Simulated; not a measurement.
# LiC2: one candidate structure, part 2 of 2

Aim: relax LiC2 from this start, anti-Li2Pt type (P6/mmm, No. 191), and see where it ends.

DFT PBE, scalar-relativistic, plane waves, PAW.

### Step 4. Relaxing cell and atoms (candidate A)

File input.yaml:

```yaml
crystal:
  lattice:
    - [2.5884406538, 0.0, 0.0]
    - [-1.2942203269, 2.2416553624, 0.0]
    - [0.0, 0.0, 3.5154356369]
  atoms:
    - { symbol: Li, position: [0.0, 0.0, 0.0] }
    - { symbol: C, position: [0.3333333333, 0.6666666667, 0.5] }
    - { symbol: C, position: [0.6666666667, 0.3333333333, 0.5] }
basis:
  ecutwfc: 420
kpoints:
  mp_grid: { grid: [24, 24, 14] }
hamiltonian:
  xc: pbe
scf:
  occupations: { method: gaussian, width: 0.1 }
output:
  forces: true
  stress: true
  eigenvalues: true
  write_density: true
  write_potential: true
  elf: true
  volumetric_format: npy
relax:
  adjacent_minimum: "off"
  f_tol: 0.01
  max_steps: 80
  cell: { stress_tol: 0.05 }
```

Started as:

```bash
dft run input.yaml --threads 1 --pin off --max-ram 2560MiB --backend cpu --events-out ev --progress --plain --runs-dir out
```

Output, cut to the lines that bear on the results:

```text
Warning: RAYON_NUM_THREADS=1 ignored (pool sized by the plan → 1); use --threads N
[...]
Pseudopotentials: kind: paw
Pseudopotential: Li, paw, valence charge 3, recommended cutoff 420 eV (normal), Li.paw
Pseudopotential: C, paw, valence charge 4, recommended cutoff 420 eV (normal), C.paw
Functional definition: PBE
[...]
Crystal: 3 atoms, lattice volume = 20.398 Å³
Basis set: ecut = 420 eV, 413 PW (Γ), exchange–correlation on 36×36×48 points (8 copies of the dense FFT grid, shifted against one another)
Bands: 10, of which v1, the nominal top of the filled ones, is band 6 counted from 1 (5 counted from 0)
Symmetry: 24 space group operations
Space group: P6/mmm (ITA 191), of the structure as read, at distance tolerance 2.7e-5 Å
k-points: 488 of 8064
[...]
SCF iter   1: F=—  HF=-706.026794 eV  |F-HF|=—  |Δ(HF+E_count)|=         —  Δρ=1.06e-2  dr2=1.32e-2  ethr=1.77e-3  ⟨swp⟩=4.8  Hψ=27263  notcnv=0
[...]
  atom   3  C      0.00000000     0.00000000     0.00000000
[...]
--- Stress (GPa, compression-positive) ---
       -0.020901      -0.000000       0.000000
        0.000000      -0.020901       0.000000
        0.000000       0.000000      -0.033541
  P = ⅓ Tr σ = -0.0251 GPa (-0.251 kbar)
--- Band table (eV; the first three rows and the last of 488) ---
  k-point 0: bands = ["-36.5534", "-9.4766", "2.1485", "6.2976", "6.2976", "12.2530", "16.1226", "16.1226", "18.2738", "19.1505"]
[...]
--- Relaxed structure (4 steps of the walk, 4 accepted, 1 SCFs on fresh bases) ---
  F+E_penalty+E_count = -706.02475092 eV   max|allowed force component| = 1.850e-16 eV/Å   (the final SCF, on the basis selected at the relaxed cell)
  cell:  # Å, volume = 20.3484 Å³
    - [2.58953593866198, 0.0, 0.0]
    - [-1.29476796933099, 2.242603906894056, 0.0]
    - [0.0, 0.0, 3.5039399782302763]
  atoms:
    - { symbol: Li, position: [1.9815945944609679e-35, 6.562991394571525e-36, 0.0] }
    - { symbol: C, position: [0.3333333333333333, 0.6666666666666666, 0.5] }
    - { symbol: C, position: [0.6666666666666666, 0.3333333333333333, 0.5] }
```

It took 34 s on 1 thread of Arm Neoverse V1, shared host; peak memory 0.4 GiB.

Step by step:

```
step  E - E(step 1) (eV/cell)  largest force component (eV/Å)  pressure (GPa)  volume (Å³)
   1                   0.0000                          0.0000           -0.02        20.40
   2                  -0.0003                          0.0000           -0.12        20.37
   3                  -0.0004                          0.0000           -0.05        20.35
   4                  -0.0004                          0.0000           -0.01        20.35
   5                  -0.0002                          0.0000           -0.03        20.35
```

Step 1 is the start. Step 5 repeats the geometry before it on a plane-wave basis chosen anew for that cell, so its energy need not be comparable with the rows above.

|  | before | after | change |
| --- | --- | --- | --- |
| a (Å) | 2.588 | 2.590 | 0.0 % |
| b (Å) | 2.588 | 2.590 | 0.0 % |
| c (Å) | 3.515 | 3.504 | -0.3 % |
| volume (Å³/atom) | 6.80 | 6.78 | -0.2 % |
| shortest distance (Å) | 1.494 | 1.495 | 0.0 % |
| space group (0.01 Å) | P6/mmm | P6/mmm | same |

The run keeps the 24 symmetry operations of the start, so it could not have lowered the symmetry.

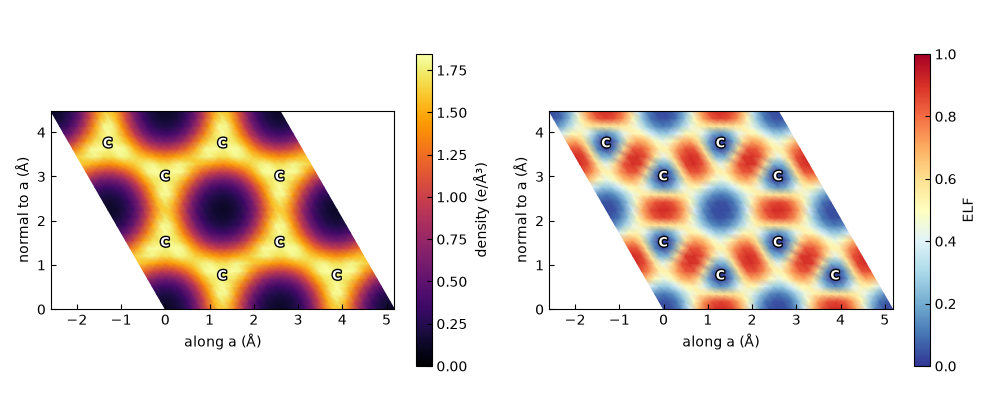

Density (left) and ELF (right) in a lattice plane of the grid's cell (edges 2.59 and 2.59 Å, at 0.500 of the third edge), which holds C. Only atoms in the plane are labelled. Both are smooth fields of the valence electrons: close to the nuclei they are not physical.

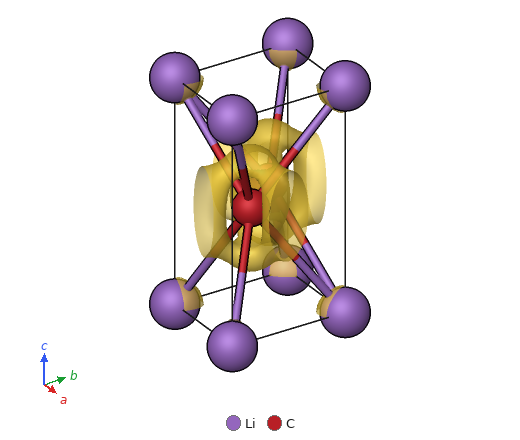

Surface of ELF = 0.72, drawn in one cell.

The highest ELF values outside the cores: 0.91 on the C–C line, 0.8 Å from C; 0.78 beside C, off the lines to its neighbours, 0.8 Å from C.

### Step 5. Results

The summary covers parts 1 to 2.

Formation energies count from the elements, computed with the same settings in runs not shown here.

Rows marked E are candidates relaxed earlier by the same steps.

| candidate | start | space group at the end | atoms | volume (Å³/atom) | energy above the lowest (meV/atom) | gap on the mesh (eV) | formation energy (eV/atom) |
| --- | --- | --- | --- | --- | --- | --- | --- |
| A | anti-Li2Pt type (P6/mmm, No. 191) | P6/mmm | 3 | 6.78 | 0.0 | 0.00 | +0.184 |
| E1 | VNi2 type (Immm, No. 71) | I4/mmm | 3 | 7.44 | 1354.9 | 0.00 | +1.539 |
| E2 | SiS2 type (I-42d, No. 122) | Fd-3m | 6 | 6.46 | 1646.0 | 0.00 | +1.830 |

What this shows: A (P6/mmm) is lowest, 1355 meV/atom under E1. Other structures, not tried here, may lie lower. The lowest formation energy here, +0.18 eV/atom, is positive, so the elements lie lower than the structures tried; another structure of the compound can lie lower.
